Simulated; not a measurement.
GaH5S: nudged elastic band

The run: nudged elastic band of GaH5S. Method and program: RKS PBE0-D4/def2-SVP.

It belongs to a series of runs on one base structure; here: band between the two ends.

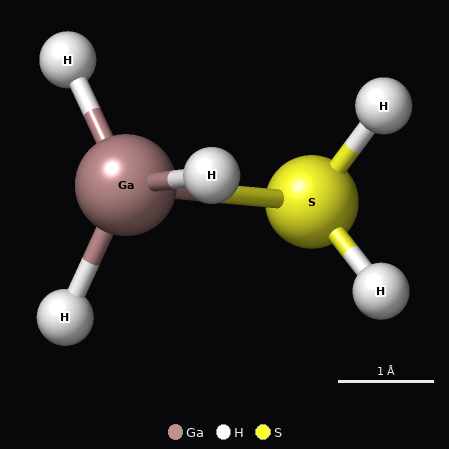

Figure 1. The structure as given in the input (ball-and-stick view, seen at a tilt). Sticks mark near contacts.

### Input
```yaml
crystal:
  periodic: [false, false, false]
  atoms:
    - { symbol: Ga, position_ang: [-0.0446, 0.093518, -0.013797] }
    - { symbol: H, position_ang: [-0.564102, 0.534758, 1.409851] }
    - { symbol: H, position_ang: [1.486281, 0.257574, -0.348936] }
    - { symbol: H, position_ang: [-1.083614, -0.053632, -1.189617] }
    - { symbol: S, position_ang: [0.09676, -2.481438, 0.485871] }
    - { symbol: H, position_ang: [-1.117884, -2.619787, 1.062517] }
    - { symbol: H, position_ang: [0.727759, -2.395893, 1.677912] }
basis:
  gaussian: { orbitals: def2-SVP }
hamiltonian:
  xc: pbe0
  dispersion: d4
neb:
  order_check: false
  images: 5
  f_tol: 0.03
  max_iterations: 60
  final_atoms:
    - { symbol: Ga, position_ang: [0.10085198, -0.69940102, -0.35458422] }
    - { symbol: H, position_ang: [0.05079055, 0.37201438, 2.11234756] }
    - { symbol: H, position_ang: [1.48634014, 9.993e-05, -0.51343938] }
    - { symbol: H, position_ang: [-1.30563051, -0.03964758, -0.52315737] }
    - { symbol: S, position_ang: [0.19329268, -2.86898004, 0.05525967] }
    - { symbol: H, position_ang: [-1.14522187, -3.05083258, 0.06992559] }
    - { symbol: H, position_ang: [0.12017703, -0.37815309, 2.23744914] }
  initial_path:
    images:
      - { positions_ang: [[-0.0446, 0.093518, -0.013797], [-0.564102, 0.534758, 1.409851], [1.486281, 0.257574, -0.348936], [-1.083614, -0.053632, -1.189617], [0.09676, -2.481438, 0.485871], [-1.117884, -2.619787, 1.062517], [0.727759, -2.395893, 1.677912]] }
      - { positions_ang: [[-0.00717948, 0.05467522, -0.01980711], [-0.37143211, 0.37307831, 1.56858118], [1.47298578, 0.12821634, -0.4909508], [-1.14478175, -0.02741902, -1.07872187], [0.06790085, -2.46403049, 0.61361736], [-1.00160266, -2.82210459, 0.71583289], [0.48470937, -1.90731577, 1.77524935]] }
      - { positions_ang: [[0.03024103, 0.01583243, -0.02581722], [-0.17876222, 0.21139861, 1.72731135], [1.45969056, -0.00114132, -0.6329656], [-1.2059495, -0.00120603, -0.96782674], [0.0390417, -2.44662298, 0.74136373], [-0.88532133, -3.02442218, 0.36914878], [0.24165975, -1.41873854, 1.8725867]] }
      - { positions_ang: [[0.06766155, -0.02301035, -0.03182733], [0.01390767, 0.04971892, 1.88604153], [1.44639534, -0.13049898, -0.77498041], [-1.26711724, 0.02500695, -0.85693161], [0.01018255, -2.42921547, 0.86911009], [-0.76903999, -3.22673977, 0.02246468], [-0.00138988, -0.9301613, 1.96992405]] }
      - { positions_ang: [[0.07872503, -0.2484739, -0.13941296], [0.02620197, 0.15715074, 1.96147688], [1.45971027, -0.08696601, -0.68780006], [-1.279955, 0.00345544, -0.74567353], [0.07121926, -2.57580366, 0.59782661], [-0.89443395, -3.16810404, 0.03828498], [0.03913242, -0.74615857, 2.05909908]] }
      - { positions_ang: [[0.08978851, -0.47393746, -0.24699859], [0.03849626, 0.26458256, 2.03691222], [1.47302521, -0.04343304, -0.60061972], [-1.29279276, -0.01809607, -0.63441545], [0.13225597, -2.72239185, 0.32654314], [-1.01982791, -3.10946831, 0.05410529], [0.07965473, -0.56215583, 2.14827411]] }
      - { positions_ang: [[0.10085198, -0.69940102, -0.35458422], [0.05079055, 0.37201438, 2.11234756], [1.48634014, 9.993e-05, -0.51343938], [-1.30563051, -0.03964758, -0.52315737], [0.19329268, -2.86898004, 0.05525967], [-1.14522187, -3.05083258, 0.06992559], [0.12017703, -0.37815309, 2.23744914]] }
```

Run on 2 threads of Arm Neoverse V1, 24 GiB of memory available, shared host.

Launched with:
```bash
dft run input.yaml --threads 2 --pin off --max-ram 3072MiB --backend cpu --events-out ev --progress --plain --runs-dir out
```

### The program's output
```
Engine: dft, aarch64-unknown-linux-gnu
Functional definition: PBE0
  parameter a = 0.25
  parameter kappa = 0.804
  parameter beta = 0.06672455060314922
  exchange = (1 - a)*pbe_x(kappa = kappa, mu = beta*pi^2/3) + a*exact_x
  correlation = pbe_c(beta = beta)
787 factors; integrals over basis functions are off by at most 2.9e-4 eV
mean field evaluation 1: about -63272.7066 eV, gradient 1.9e1 eV
mean field evaluation 2: about -63273.0395 eV, gradient 1.8e1 eV
mean field evaluation 4: about -63273.3706 eV, gradient 2.3e-1 eV
mean field evaluation 8: about -63273.3693 eV, gradient 1.1e-2 eV
mean field -63273.36933218 eV, -2325.2534347273 hartree, gradient 5.6e-5 eV, S^2 0.000000; 0 other end points of the search recorded, 0 dependent functions left out
the calculation of the forces begins
reference -63273.36936020 eV, -2325.2534357571 hartree; 26, 26 occupied and 49, 49 virtual orbitals, 787 factors
789 factors; integrals over basis functions are off by at most 3.6e-4 eV
mean field evaluation 16: about -63273.6956 eV, gradient 2.0e0 eV
mean field -63273.70414609 eV, -2325.2657389119 hartree, gradient 2.6e-5 eV, S^2 0.000000; 0 other end points of the search recorded, 0 dependent functions left out
[... from here on the field's lines of each further geometry are left out, up to the last ...]
NEB iter   1: max|band force component| = 1.095e1 eV/Å  barrier→ = 2.4434 eV  barrier← = 2.7766 eV  Δτ_max = 0.2000 Å  (157 SCF iters)
NEB iter   2: max|band force component| = 4.193e0 eV/Å  barrier→ = 1.1280 eV  barrier← = 1.4612 eV  Δτ_max = 0.2000 Å  (129 SCF iters)
NEB iter   3: max|band force component| = 1.417e0 eV/Å  barrier→ = 0.9446 eV  barrier← = 1.2779 eV  Δτ_max = 0.2000 Å  (133 SCF iters)
NEB iter   4: max|band force component| = 1.072e0 eV/Å  barrier→ = 0.8185 eV  barrier← = 1.1517 eV  Δτ_max = 0.2000 Å  (128 SCF iters)
NEB iter   5: max|band force component| = 6.964e-1 eV/Å  barrier→ = 0.5922 eV  barrier← = 0.9254 eV  CI = image 3  Δτ_max = 0.1242 Å  (120 SCF iters)
NEB iter   6: max|band force component| = 4.448e-1 eV/Å  barrier→ = 0.6755 eV  barrier← = 1.0087 eV  CI = image 3  Δτ_max = 0.0351 Å  (117 SCF iters)
NEB iter   7: max|band force component| = 2.136e-1 eV/Å  barrier→ = 0.6688 eV  barrier← = 1.0020 eV  CI = image 3  Δτ_max = 0.0302 Å  (112 SCF iters)
NEB iter   8: max|band force component| = 1.161e-1 eV/Å  barrier→ = 0.6657 eV  barrier← = 0.9989 eV  CI = image 3  Δτ_max = 0.0272 Å  (110 SCF iters)
the calculation of the forces begins
reference -63273.66171559 eV, -2325.2641796195 hartree; 26, 26 occupied and 49, 49 virtual orbitals, 789 factors
789 factors; integrals over basis functions are off by at most 1.2e-3 eV
mean field -63272.69954377 eV, -2325.2288204573 hartree, gradient 4.8e-5 eV, S^2 0.000000; 1 other end points of the search recorded, 0 dependent functions left out
the calculation of the forces begins
reference -63272.69957036 eV, -2325.2288214345 hartree; 26, 26 occupied and 49, 49 virtual orbitals, 789 factors
NEB iter   9: max|band force component| = 2.985e-2 eV/Å  barrier→ = 0.6651 eV  barrier← = 0.9983 eV  CI = image 3  Δτ_max = 0.0000 Å  (222 SCF iters)
```

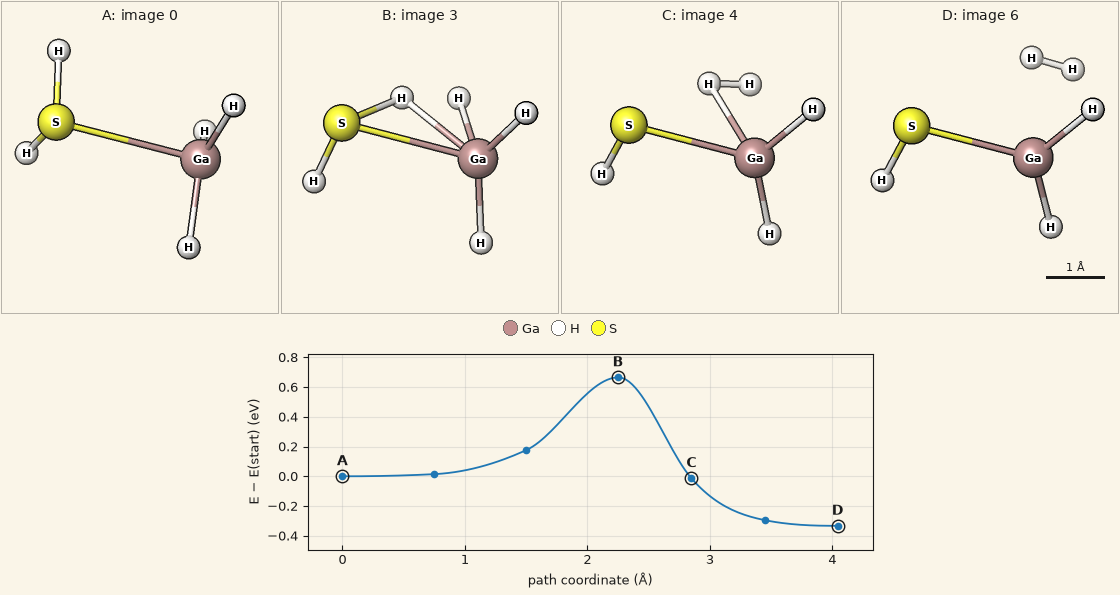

Figure 2. Images of the last band (counted from 0; ball-and-stick, seen at a tilt) above the energy along the path; the line is a cubic interpolation that uses the forces. The highest image is number 3, 0.665 eV above the start and 0.998 eV above the end (the climbing image); the end lies 0.333 eV below the start. The path is 4.04 Å long. The band converged in 9 iterations.

```
Total energy: -63272.80493798 eV, -2325.2326936234 hartree
Atom 0 at     0.104573    -0.236726    -0.101850 Å, force    -0.012361     0.018767    -0.009823 eV/Å
Atom 1 at    -0.113309    -0.065964     1.605584 Å, force     0.003369    -0.021936     0.001003 eV/Å
Atom 2 at     1.547414     0.223054    -0.451116 Å, force     0.005315    -0.007026     0.003982 eV/Å
Atom 3 at    -1.274602    -0.042931    -0.795625 Å, force     0.003654    -0.004371    -0.006659 eV/Å
Atom 4 at     0.271942    -2.572582     0.698256 Å, force    -0.004130     0.029594     0.003935 eV/Å
Atom 5 at    -1.057001    -2.798166     0.602227 Å, force    -0.000187    -0.002712     0.009039 eV/Å
Atom 6 at     0.021582    -1.171584     1.526325 Å, force     0.004340    -0.012316    -0.001476 eV/Å
Dipole moment:    -0.203749     0.006163     0.025449 e Å
this run last wrote the band of iteration 9 to [file]
```

### The last band as extended XYZ (Å, eV, eV/Å)
```
7
Properties=species:S:1:pos:R:3:forces:R:3 image=0 energy=-63273.47003
Ga   -0.0446    0.0935   -0.0138   -0.0070   0.0039  -0.0056
H    -0.5641    0.5348    1.4099    0.0003  -0.0013   0.0010
H     1.4863    0.2576   -0.3489    0.0006  -0.0038   0.0011
H    -1.0836   -0.0536   -1.1896    0.0017   0.0016   0.0013
S     0.0968   -2.4814    0.4859   -0.0041   0.0001   0.0142
H    -1.1179   -2.6198    1.0625    0.0118   0.0033  -0.0058
H     0.7278   -2.3959    1.6779   -0.0033  -0.0037  -0.0061
7
Properties=species:S:1:pos:R:3:forces:R:3 image=1 energy=-63273.45571
Ga    0.0081    0.0846   -0.0163   -0.0045   0.0072   0.0052
H    -0.3184    0.5514    1.4566   -0.0099   0.0177  -0.0109
H     1.4709    0.2710   -0.5662    0.0003   0.0009   0.0012
H    -1.1861   -0.1166   -1.0253    0.0047  -0.0011  -0.0099
S     0.2461   -2.4712    0.6068   -0.0085   0.0052  -0.0049
H    -1.0757   -2.7368    0.6943   -0.0002   0.0090   0.0087
H     0.3557   -2.2474    1.9340    0.0181  -0.0390   0.0106
7
Properties=species:S:1:pos:R:3:forces:R:3 image=2 energy=-63273.29407
Ga    0.0707   -0.0028   -0.0208   -0.0268   0.0980   0.0474
H    -0.1535    0.2750    1.5291   -0.0209   0.1935  -0.0275
H     1.5204    0.2177   -0.5750   -0.0071  -0.0039  -0.0675
H    -1.2196   -0.0813   -0.9122    0.0307  -0.0015  -0.0655
S     0.2664   -2.5608    0.7108   -0.0183   0.0087   0.0030
H    -1.0581   -2.8035    0.5998   -0.0005  -0.0103  -0.0112
H     0.0744   -1.7092    1.7522    0.0429  -0.2844   0.1213
7
Properties=species:S:1:pos:R:3:forces:R:3 image=3 energy=-63272.80491
Ga    0.1046   -0.2367   -0.1018   -0.0124   0.0188  -0.0098
H    -0.1133   -0.0660    1.6056    0.0034  -0.0219   0.0010
H     1.5474    0.2231   -0.4511    0.0053  -0.0070   0.0040
H    -1.2746   -0.0429   -0.7956    0.0037  -0.0044  -0.0067
S     0.2719   -2.5726    0.6983   -0.0041   0.0296   0.0039
H    -1.0570   -2.7982    0.6022   -0.0002  -0.0027   0.0090
H     0.0216   -1.1716    1.5263    0.0043  -0.0123  -0.0015
7
Properties=species:S:1:pos:R:3:forces:R:3 image=4 energy=-63273.48314
Ga    0.1350   -0.4947   -0.2426    0.0504  -0.4648  -0.2734
H    -0.0821   -0.0591    1.7809   -0.0236   0.0627   0.2701
H     1.5181    0.2072   -0.4253   -0.0490  -0.0221   0.0637
H    -1.2724    0.0184   -0.6911    0.0330   0.0214   0.0943
S     0.2666   -2.6798    0.4078    0.0220  -0.1585  -0.4308
H    -1.0723   -2.8093    0.5482    0.0274  -0.0451  -0.0557
H     0.0078   -0.8476    1.7058   -0.0602   0.6064   0.3318
7
Properties=species:S:1:pos:R:3:forces:R:3 image=5 energy=-63273.76476
Ga    0.1301   -0.6172   -0.3278   -0.0017  -0.0441  -0.0216
H    -0.0329    0.1474    1.9862   -0.0003   0.0688   0.0554
H     1.5070    0.1009   -0.4881    0.0002  -0.0260  -0.0149
H    -1.2762    0.0114   -0.5932    0.0004  -0.0100   0.0164
S     0.2355   -2.7765    0.1891    0.0023  -0.0229  -0.0558
H    -1.0991   -2.9142    0.3476   -0.0024  -0.0347  -0.0551
H     0.0360   -0.6169    1.9699    0.0015   0.0688   0.0754
7
Properties=species:S:1:pos:R:3:forces:R:3 image=6 energy=-63273.80325
Ga    0.1009   -0.6994   -0.3546   -0.0106   0.0065   0.0060
H     0.0508    0.3720    2.1123    0.0004  -0.0030   0.0016
H     1.4863    0.0001   -0.5134    0.0051   0.0007  -0.0005
H    -1.3056   -0.0396   -0.5232    0.0032  -0.0026  -0.0051
S     0.1933   -2.8690    0.0553    0.0001  -0.0059  -0.0048
H    -1.1452   -3.0508    0.0699    0.0016   0.0018   0.0043
H     0.1202   -0.3782    2.2374    0.0001   0.0027  -0.0015
```

### Summary

```json
{"quantity": "outcome", "value": "converged"}
{"quantity": "highest image above the start", "value": "0.665 eV"}
{"quantity": "highest image above the end", "value": "0.998 eV"}
{"quantity": "wall time", "value": "62 s (CPU time 2 min)"}
{"quantity": "peak memory", "value": "0.17 GiB"}
```

Whether the highest image is a saddle point, and of what order, was not checked.
